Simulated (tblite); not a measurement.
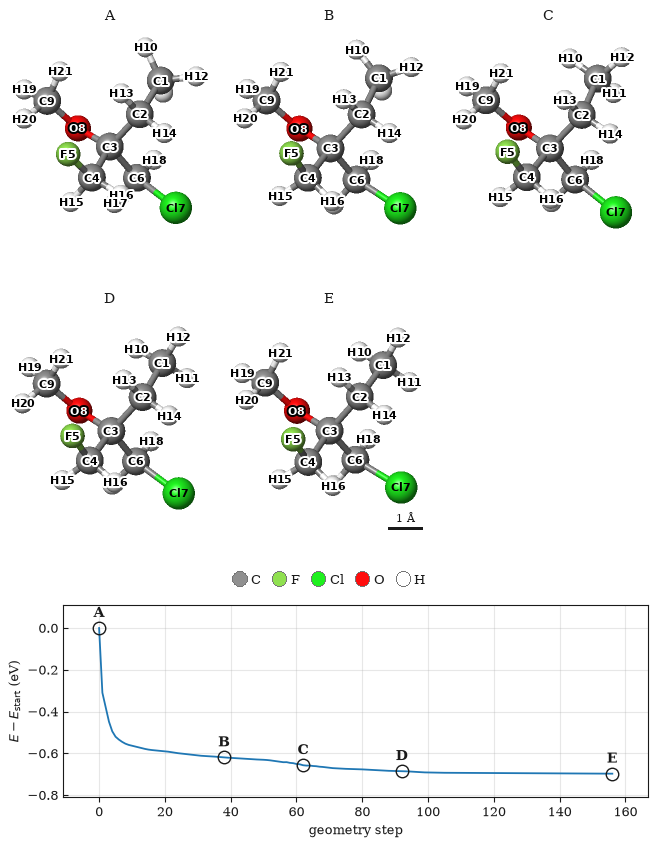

Frames of a relaxation of C₆H₁₂ClFO, marked on the history of the run. Style: ball-and-stick. Shown face on.

These are results of GFN2-xTB geometry optimisation, gas phase (tblite), not measurements. 

Describe the path.

Over 156 geometry steps the energy falls by 0.697 eV. The atom that moves furthest after the best rigid fit is H10 (1.01 Å). Largest moves by element: H 1.01 Å, Cl 0.39 Å, F 0.25 Å, C 0.11 Å, O 0.02 Å. Near-neighbour distances that change, for instance: C3–O8 1.357 → 1.422 Å, O8–C9 1.363 → 1.414 Å, C1–H12 1.133 → 1.087 Å, C2–C3 1.499 → 1.539 Å. Among the angles between lasting bonds that change: H19–C9–H20 103.4° → 109.2°, C1–C2–H13 104.0° → 109.7°, C3–C4–H15 104.7° → 110.3°. Among other motions, groups turn about C1–C2 by about 55°. From step 0 to 38: H15 moves most (0.38 Å), energy −0.619 eV. From step 38 to 62: H10 moves most (0.47 Å), energy −0.037 eV. From step 62 to 92: H11 moves most (0.41 Å), energy −0.028 eV. From step 92 to 156: H20 moves most (0.30 Å), energy −0.012 eV.

Run time: the GFN2-xTB geometry optimisation behind this (21 atoms in its input) took 2.2 s on one thread of Arm Neoverse N1, with a peak memory of 0.18 GiB. The host was shared, so the time is rough.
